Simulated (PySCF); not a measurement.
## Geometry relaxation, with input and output: H₂

The run: geometry relaxation of H₂. Method and program: RKS PBE0-D4/def2-TZVP, density fitting (PySCF 2.14.0).

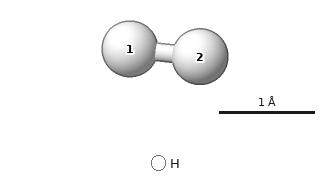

*The starting structure (ball-and-stick view, seen at an oblique angle; atoms are numbered from 1 in the order of the input).*

Bond lengths as drawn: H–H 0.75 Å.

Input file:
```python
import json, numpy as np
from pyscf import gto, scf, dft, mp, cc
EV, BOHR = 27.211386245988, 0.529177210903
mol = gto.M(atom="""
H 2.329452 -0.191926 0.571975
H 2.655858 -0.862829 0.522256
""", basis="def2-tzvp", charge=0, spin=0, max_memory=7225, verbose=0)
def mean_field(mol, dm=None):
    mf = dft.RKS(mol, xc="pbe0").density_fit()
    mf.conv_tol = 1e-9; mf.grids.level = 4
    mf.kernel(dm0=dm)
    if not mf.converged: mf = mf.newton().run(mf.mo_coeff, mf.mo_occ)
    assert mf.converged
    return mf
def d4(mol):
    from pyscf.dispersion.dftd4 import DFTD4Dispersion
    real = gto.M(atom=[(mol.atom_pure_symbol(i), mol.atom_coord(i)) for i in range(2)], unit='B', charge=mol.charge, spin=None, basis='def2-svp', verbose=0)
    r = DFTD4Dispersion(real, xc="pbe0", atm=True).get_dispersion(grad=True); return r["energy"], r["gradient"]
def energy_and_gradient(mol, dm=None):
    mf = mean_field(mol, dm); e, g = d4(mol)
    return mf, (mf.e_tot + e) * EV, (mf.nuc_grad_method().kernel()[:2] + g) * EV / BOHR
out = {}
# rational-function steps on a BFGS-updated Hessian; the first Hessian (eV/A^2) comes from GFN2-xTB
H = np.load("h0.npy"); x = mol.atom_coords(unit="A").ravel(); dm = old = None; trust = 0.2; steps = []
for it in range(90):
    mol.set_geom_(x.reshape(-1, 3), unit="A"); mf, e, g = energy_and_gradient(mol, dm); g = g.ravel(); dm = mf.make_rdm1()
    print(f"relax step {it + 1}: E = {e:.6f} eV, largest force component {abs(g).max():.4f} eV/A", flush=True); steps.append([e, x.reshape(-1, 3).tolist(), (-g).reshape(-1, 3).tolist()])
    if abs(g).max() < 0.008: out['converged'] = True; break
    if old is not None:
        s, z = x - old[0], g - old[1]
        if s @ z > 1e-8: H = H + np.outer(z, z) / (s @ z) - np.outer(H @ s, H @ s) / (s @ H @ s)
        trust = max(0.03, trust / 2) if e > old[2] + 1e-4 else min(0.35, trust * 1.3)
    w, V = np.linalg.eigh(H); w = np.maximum(abs(w), 0.08); f = V.T @ g; M = np.diag(np.append(w, 0.0)); M[-1, :-1] = M[:-1, -1] = f
    dx = V @ (-f / (w - np.linalg.eigvalsh(M)[0])); big = np.linalg.norm(dx.reshape(-1, 3), axis=1).max(); dx *= min(1, trust / big)
    old = (x, g, e); x = x + dx
out.update(energy=e, forces=steps[-1][2], positions=steps[-1][1], steps=steps)
out['s2'] = mf.spin_square()[0]; out['nelec'] = mol.nelec
print(f"Total energy {out['energy']:.6f} eV, <S^2> {out['s2']:.4f}")
json.dump(out, open("out.json", "w"), default=float)
```

Launch command:
```bash
OMP_NUM_THREADS=4 python run.py
```

Output:
```
relax step 1: E = -31.790747 eV, largest force component 0.0551 eV/A
relax step 2: E = -31.790799 eV, largest force component 0.0071 eV/A
Total energy -31.790799 eV, <S^2> 0.0000
```

Trajectory as extended XYZ (Å, eV, eV/Å), 2 frames, from step=1 to step=2:
```
2
Properties=species:S:1:pos:R:3:forces:R:3 step=1 energy=-31.79075
H     2.3295   -0.1919    0.5720    0.0268  -0.0551  -0.0041
H     2.6559   -0.8628    0.5223   -0.0268   0.0551   0.0041
2
Properties=species:S:1:pos:R:3:forces:R:3 step=2 energy=-31.79080
H     2.3299   -0.1928    0.5719   -0.0035   0.0071   0.0005
H     2.6554   -0.8620    0.5223    0.0035  -0.0071  -0.0005
```

Summary:

| quantity | value |
| --- | --- |
| outcome | converged |
| total energy | −31.7908 eV |
| largest force (length of the vector) at the end | 0.008 eV/Å |
| hardware | 4 threads of INTEL XEON PLATINUM @ 2.10GHz, 23 GiB of memory available, shared host |
| wall time | 1 s (CPU time 1.5 s) |
| peak memory | 0.17 GiB |

Hardware used: 4 threads of Intel Xeon Platinum 8581C. The machine was shared with other jobs.
